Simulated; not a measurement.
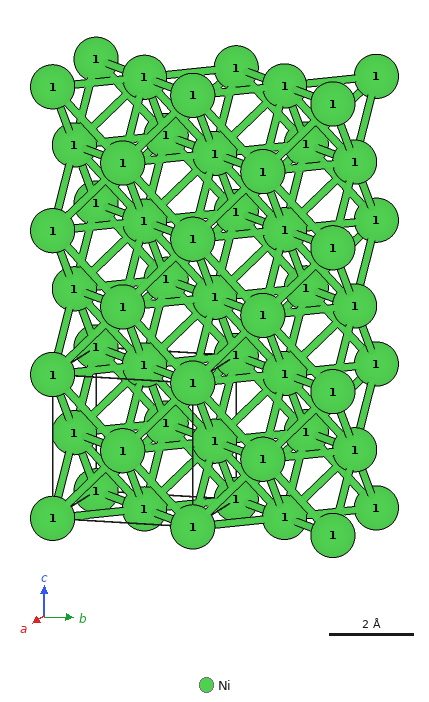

Fig. 1: The structure as given in the input (ball-and-stick view of the cell 4 times as large as that of the calculation, set on its symmetry axes, repeated 1 × 2 × 3, seen slightly off an axis; atoms are numbered from 1 in the order of the input).

Run report: Ni, single-point calculation

System: Ni (Fm-3m, 1 atom in the cell).
Method: DFT, PBEsol, plane waves, PAW, spin-polarised.

Figures and captions count atoms from 1; the log counts them from 0 in places.

The input
```yaml
crystal:
  lattice:
    - [0.0, 1.7600025826, 1.7600025826]
    - [1.7600025826, 0.0, 1.7600025826]
    - [1.7600025826, 1.7600025826, 0.0]
  atoms:
    - { symbol: Ni, position: [0.0, 0.0, 0.0], spin: 0.8 }
basis:
  ecutwfc: 420
  ecutrho_ratio: 4
kpoints:
  mp_grid: { grid: [16, 16, 16] }
hamiltonian:
  xc: pbesol
scf:
  occupations: { method: gaussian, width: 0.05 }
  n_extra_bands: 8
output:
  forces: true
  stress: true
magnetization:
  spin_polarized: true
```

Hardware: 4 threads of AMD EPYC (Zen 5), 32 GiB of memory available, shared host.

Launched with:
```bash
dft run input.yaml --threads 4 --pin off --max-ram 9216MiB --backend cpu --events-out ev --progress --plain --runs-dir out
```

The program's output
```
scf.n_extra_bands = 8 over 9 filled bands (N_el = 18.0): the run solves 17 bands
Engine: dft, x86_64-unknown-linux-gnu
Pseudopotentials: kind: paw
Pseudopotential: Ni, paw, valence charge 18, recommended cutoff 420 eV (normal), Ni.paw
Functional definition: PBEsol
  exchange = pbesol_x
  correlation = pbesol_c
Crystal: 1 atoms, lattice volume = 10.904 Å³
Basis set: ecut = 420 eV, 181 PW (Γ), exchange–correlation on 36×36×36 points (8 copies of the dense FFT grid, shifted against one another)
Bands: 17, of which v1, the nominal top of the filled ones, is band 9 counted from 1 (8 counted from 0)
Symmetry: 48 space group operations
Space group: Fm-3m (ITA 225), of the structure as read, at distance tolerance 2.2e-5 Å
Magnetic group: BNS 225.116 (UNI 1618), of the structure as read, at distance tolerance 2.2e-5 Å
k-points: 145 of 4096
Non-local potential: Ni, projectors of the file, l = 0: 3, l = 1: 2, l = 2: 3, l = 3: 1
PAW form: soft (Blöchl's): semilocal exchange-correlation on the pseudo side does not see the compensation charge
PAW frozen core: Ni, regenerated for the run's functional, and the local potential with it (the file was generated under x = pbe(κ = 0.804, μ = 0.2195149727645171), c = pbe(β = 0.06672455060314922))
PAW one-centre angular grid: Ni, 590 points (default); XC on 64 Gauss nodes
Initial density: superposition of atomic densities (chi_scale 0.1, normalization cell)
Starting moments: Σ|m| = 0.8 μB on 1 of 1 site
Initial wavefunctions: pseudopotential atomic-orbital guess
Functional: x = pbesol(κ = 0.804, μ = 0.12345679012345678), c = pbesol(β = 0.046)
SCF iter   1: F=—  HF=-5804.412170 eV  |F-HF|=—  |Δ(HF+E_count)|=         —  Δρ=1.01e-1 (↑2.80e-2 ↓1.01e-1)  dr2=1.06e0  dr2_m=1.37e-1  M=0.875 μB ∫|m|=0.938 μB  β_m=0.30  ethr=3.10e-3  ⟨swp⟩=5.7  Hψ=24209  notcnv=0  defer=22
Mixer restart at iter 1: flushing history
preconditioner: auto → none  [metal: Δε(μ)=0.019 eV  Ē_g=23.085 eV  σ=0.050 eV  W_gap=0.22  n_scr=0 (ndim 8)  ℏωp=35.6 eV  f_vac=0.000  D(μ)=1.71/eV (n_scr^D=26)]
SCF iter   2: F=—  HF=-5804.123869 eV  |F-HF|=—  |Δ(HF+E_count)|=   2.88e-1  Δρ=6.17e-2 (↑6.17e-2 ↓3.45e-2)  dr2=4.80e-1  dr2_m=2.31e-2  M=0.799 μB ∫|m|=0.856 μB  β_m=0.25  ethr=3.10e-3  ⟨swp⟩=2.9  Hψ=10524  notcnv=0  defer=765
SCF iter   3: F=—  HF=-5804.291072 eV  |F-HF|=—  |Δ(HF+E_count)|=   1.67e-1  Δρ=2.57e-2 (↑2.57e-2 ↓1.07e-2)  dr2=2.66e-2  dr2_m=2.12e-2  M=0.803 μB ∫|m|=0.868 μB  β_m=0.58  ethr=2.66e-3  ⟨swp⟩=2.1  Hψ=7466  notcnv=0  defer=757
SCF iter   4: F=—  HF=-5804.866789 eV  |F-HF|=—  |Δ(HF+E_count)|=   5.76e-1  Δρ=3.44e-2 (↑6.69e-3 ↓3.44e-2)  dr2=6.86e-2  dr2_m=3.48e-2  M=0.650 μB ∫|m|=0.733 μB  β_m=0.58  ethr=1.48e-4  ⟨swp⟩=2.7  Hψ=9564  notcnv=0  defer=769
SCF iter   5: F=—  HF=-5804.847032 eV  |F-HF|=—  |Δ(HF+E_count)|=   1.98e-2  Δρ=2.76e-2 (↑9.60e-3 ↓2.76e-2)  dr2=7.81e-2  dr2_m=1.06e-2  M=0.641 μB ∫|m|=0.722 μB  β_m=0.22  ethr=1.48e-4  ⟨swp⟩=1.7  Hψ=7236  notcnv=0  defer=768
SCF iter   6: F=—  HF=-5804.827819 eV  |F-HF|=—  |Δ(HF+E_count)|=   1.92e-2  Δρ=6.70e-3 (↑6.23e-3 ↓6.70e-3)  dr2=3.90e-4  dr2_m=3.48e-3  M=0.674 μB ∫|m|=0.752 μB  β_m=0.55  ethr=1.48e-4  ⟨swp⟩=2.3  Hψ=7218  notcnv=0  defer=766
SCF iter   7: F=—  HF=-5804.957033 eV  |F-HF|=—  |Δ(HF+E_count)|=   1.29e-1  Δρ=7.84e-3 (↑7.84e-3 ↓6.51e-3)  dr2=1.20e-4  dr2_m=5.14e-3  M=0.600 μB ∫|m|=0.684 μB  β_m=0.55  ethr=2.17e-6  ⟨swp⟩=2.2  Hψ=10047  notcnv=0  defer=758
SCF iter   8: F=—  HF=-5804.957089 eV  |F-HF|=—  |Δ(HF+E_count)|=   5.62e-5  Δρ=3.35e-3 (↑3.35e-3 ↓1.54e-3)  dr2=2.33e-4  dr2_m=5.89e-4  M=0.600 μB ∫|m|=0.686 μB  β_m=0.78  ethr=6.68e-7  ⟨swp⟩=1.4  Hψ=5862  notcnv=0  defer=757
SCF iter   9: F=—  HF=-5804.957053 eV  |F-HF|=—  |Δ(HF+E_count)|=   3.61e-5  Δρ=3.04e-4 (↑6.28e-5 ↓3.04e-4)  dr2=8.36e-6  dr2_m=1.58e-6  M=0.601 μB ∫|m|=0.686 μB  β_m=0.88  ethr=6.68e-7  ⟨swp⟩=1.7  Hψ=5738  notcnv=0  defer=757
SCF iter  10: F=—  HF=-5804.957054 eV  |F-HF|=—  |Δ(HF+E_count)|=   6.81e-7  Δρ=1.25e-4 (↑1.65e-5 ↓1.25e-4)  dr2=1.08e-6  dr2_m=3.79e-7  M=0.601 μB ∫|m|=0.686 μB  β_m=0.94  ethr=4.64e-8  ⟨swp⟩=1.0  Hψ=4936  notcnv=0  defer=757
SCF iter  11: F=—  HF=-5804.957054 eV  |F-HF|=—  |Δ(HF+E_count)|=   1.87e-7  Δρ=6.85e-6 (↑1.47e-6 ↓6.85e-6)  dr2=4.34e-9  dr2_m=7.39e-10  M=0.601 μB ∫|m|=0.686 μB  β_m=0.97  ethr=6.02e-9  ⟨swp⟩=1.8  Hψ=5640  notcnv=0  defer=756
SCF iter  12: F=-5804.957054 eV  HF=-5804.957054 eV  |F-HF|=2.40e-9  |Δ(HF+E_count)|=   1.63e-9  Δρ=4.81e-6 (↑2.09e-6 ↓4.81e-6)  dr2=3.07e-9  dr2_m=2.06e-10  M=0.601 μB ∫|m|=0.686 μB  ethr=2.41e-11  ⟨swp⟩=2.0  Hψ=13873  notcnv=0
SCF 1 converged in 12 iterations: F = -5804.957054 eV  dr2 = 3.07e-9
  greatest PAW one-centre occupation: 1.001 electrons in one spin orbital (limit 2), on the Ni atom at site 0 (counted from 0), in its partial waves of l = 1
```

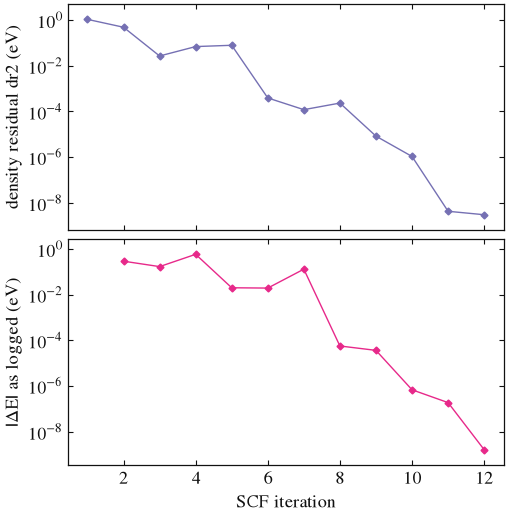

Fig. 2: Convergence of the self-consistent field: density residual dr2 and size of the energy change against the SCF iteration. The residual comes down, with one marked jump up, by a factor of about 2.5, at step 4.

```
SCF converged after 12 iterations
Magnetization: 0.6008 μB (9.3004 up, 8.6996 down)
Absolute magnetization: 0.6869 μB (∫|ρ↑−ρ↓|, with the PAW one-centre terms)
Spin contamination: 0.0060 ħ² per cell (⟨S²⟩ above its minimum at these occupations)
Per-site moments (μB) at R_I (Å): [(0.6371337918038814, 1.026720552876395)]
Free energy (F): -5804.957054 eV
Harris-Foulkes:  -5804.957054 eV  (|F-HF|=2.40e-9)
Internal energy: -5804.954911 eV  (E = F + TS)
E sigma→0 (E₀):  -5804.955983 eV
Entropy (-TS):   -0.002143 eV (-2.143 meV/atom)
Fermi energy:    17.962016 eV
--- Per-component energies (eV) ---
  E_band       = -286.805579
  E_kinetic    = 282.229240
  E_local      = -3439.246627  (includes V_loc(G=0)·N_el)
  E_nonlocal   = 636.325009
  E_hartree    = 1432.959620
  E_xc         = -84.355457
  E_vxc        = -109.165200  (∫ρ·V_xc dr)
  E_paw        = -1594.630672  (= ΣΔE_a)
  E_vpaw       = -522.863557  (= ΣTr[D̂ρ^β])
  E_aug_tail   = 0.000560  (compensation charges beyond the density's cutoff)
  E_ewald      = -3038.433873
  E_core_change = 0.197289  (= ΣΔE_core)
  E_smearing   = -0.002143  (= −TS)
  E_closure    = 0.000000  (closes the sum)
  Σ components = -5804.957054   (vs F -5804.957054, Δ=0.00e0)
--- Forces (eV/Å), atoms counted from 1 ---
  atom   1  Ni     0.00000000     0.00000000    -0.00000000
  max |Σ_I F_I| component: 2.88e-32 eV/Å
--- Stress (GPa, compression-positive) ---
      -10.345939      -0.000000       0.000000
       -0.000000     -10.345939      -0.000000
       -0.000000       0.000000     -10.345939
  P = ⅓ Tr σ = -10.3459 GPa (-103.459 kbar)
```

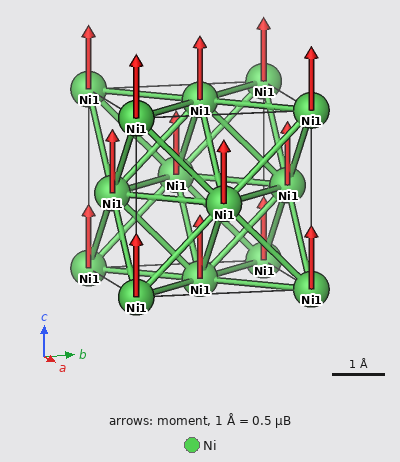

Fig. 3: Magnetic moments of the sites as red arrows (ball-and-stick view of the cell 4 times as large as that of the calculation, set on its symmetry axes, seen slightly off an axis; atoms are numbered from 1 in the order of the input); small moments hardly show. The run is collinear, so the axis drawn is arbitrary. Site moments: Ni1 (0.64 μB). They are counted near the atoms and needn't add up to the moment of the cell.

Key numbers

- outcome: converged
- space group (tolerance 0.01 Å): Fm-3m (225)
- electrons treated: 18
- free energy: −5804.9571 eV
- Fermi energy: 17.962 eV
- net moment of the cell: 0.60 μB
- integrated absolute moment: 0.69 μB
- pressure: −10.35 GPa
- largest force (length of the vector): under 0.001 eV/Å
- wall time: 1 s (CPU time 2.9 s)
- peak memory: 0.34 GiB

Settings chosen away from the usual ones: scf.n_extra_bands = 8. The cell is under a tension of 10.3 GPa at this level, so it is not at its equilibrium volume.
